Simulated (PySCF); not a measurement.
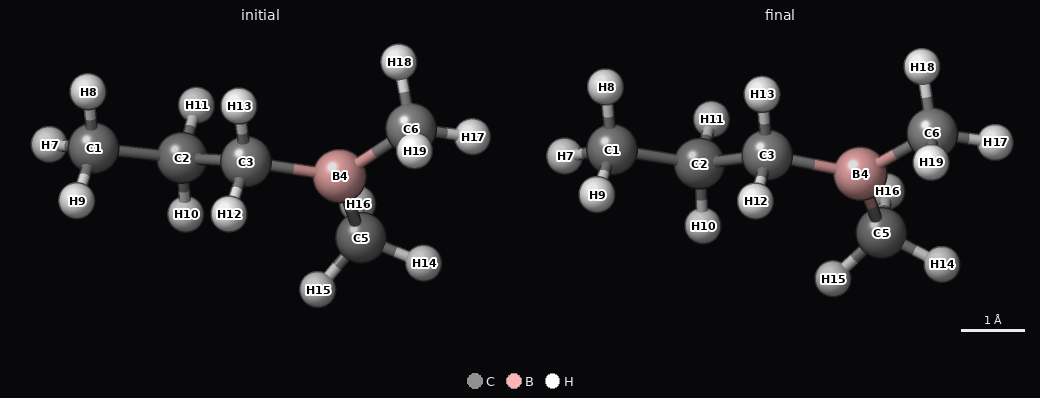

The structure of C5H13B before (left) and after (right) a relaxation, at one scale.

Style: ball-and-stick. Shown from a free direction.

The start comes from GFN2-xTB.

All numbers below come from PBE0-D3(BJ)/def2-SVP geometry optimisation, gas phase (PySCF 2.14.0, density-fitted response routines). 

> Describe what moved and what it gained.

The largest moves after the best rigid fit, 0.29 Å, are those of H11 and H15. Largest moves by element: H 0.29 Å, C 0.13 Å, B 0.05 Å. Among the contacts that change: C3–H12 1.096 → 1.113 Å, C1–H7 1.088 → 1.101 Å, C3–H13 1.093 → 1.105 Å, C2–C3 1.534 → 1.527 Å. Bond angles that change, for instance: B4–C3–H12 106.9° → 102.7°, B4–C5–H16 108.6° → 105.1°, C2–C3–B4 115.8° → 118.8°. Over 13 geometry steps the energy falls by 6.70 kJ/mol. The largest force component goes from 0.77 to 0.0051 eV/Å.

The PBE0-D3(BJ)/def2-SVP geometry optimisation behind this (19 atoms in its input) took 1.8 min on one thread (processor not recorded).
